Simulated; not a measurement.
## WO2 monolayer (1T): energy less the reference against strain, fitted and tested on a withheld row

System: WO2 monolayer (1T), 1 W and 2 O in the cell. From the study “WO2 monolayer (1T) under uniaxial strain along a, the zigzag direction, with the width clamped”.

Method: DFT LDA, scalar-relativistic, plane waves, PAW; PAW set soft_1. Settings shared by all rows: cutoff 420 eV. The width is clamped, so the contraction across the strain that a free sheet shows is left out. Spin-orbit coupling is left out, which can matter for the heavy elements here. The starting cell was built on a prototype and not taken from a measurement. The PAW files were made for PBE; the program adapts parts of them to the functional of the run, but their partial waves stay those of PBE, an approximation that was not tested in this session. Only the zone centre was solved, so an instability at another wavevector cannot show here.

Energies are extrapolated to zero smearing, and E0 is that at rest; the cell is clamped and the atoms are relaxed; all runs use 18×18×1 k points and Methfessel-Paxton smearing of 0.2 eV.

The table, with one value held back:

```
strain (%)  energy less the reference (meV/atom)
        -3                                  6.91
        -2                                  3.19
        -1                                  0.78
         0                                  0.00
         1                                     ?
         2                                  3.26
         3                                  7.71
         4                                 14.04
         5                                 22.19
```

What energy less the reference should the row at strain = 1 % hold? Fit a suitable law to the other rows.

**Law.** Counted from rest, the energy starts with the square of the strain, and a cubic term holds the first anharmonic part. In symbols, E = c2 x² + c3 x³, x in %, with energy less the reference in meV/atom.

**Fit.** Least squares on 7 rows gives c2 = 0.81375 and c3 = 0.014935.

```
strain (%)  computed     fit  computed − fit
        -3      6.91   6.921          -0.011
        -2      3.19   3.136           0.054
        -1      0.78   0.799          -0.019
         2      3.26   3.374          -0.114
         3      7.71   7.727          -0.017
         4     14.04  13.976           0.064
         5     22.19  22.211          -0.021
```

The cubic term is positive, so stretching costs more than compression of the same size.

**Prediction.** At strain = 1 % the law predicts 0.829 meV/atom. The computed value is 0.75 meV/atom, 0.079 below the prediction. The row lies between fitted rows, so this is an interpolation. The miss is 1.4 times the rms residual of the fit, 0.055.

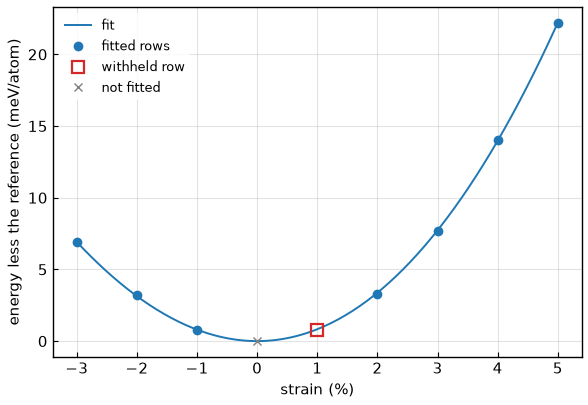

The rows, the fitted law and the withheld row.

Wall times in the study that this comes from, which may hold more runs than are used here (LDA, WO2, 3 atoms, cutoff 420 eV), all on 4 threads of AMD EPYC 9R45 (Zen 5), shared host:

| run | k-mesh | runs | wall time |
| --- | --- | --- | --- |
| cell relaxation | 9×9×1 | 1 | 2.3 s |
| cell relaxation | 18×18×1 | 2 | 2.7 to 3.5 s each |
| DFPT phonons | 18×18×1 | 9 | 20 to 27 s each |
| relaxation of atoms | 18×18×1 | 8 | 7.2 to 7.5 s each |

[Logs are printed without paths, hosts, clocks, repeated set-up lines and the standing remarks that a program may print on its own settings, such as how far it seeks lower states.]

[Hosts, paths, dates, database ids (printed as entryN), source tags and the programs' standing remarks are cut or masked in the printed files.]
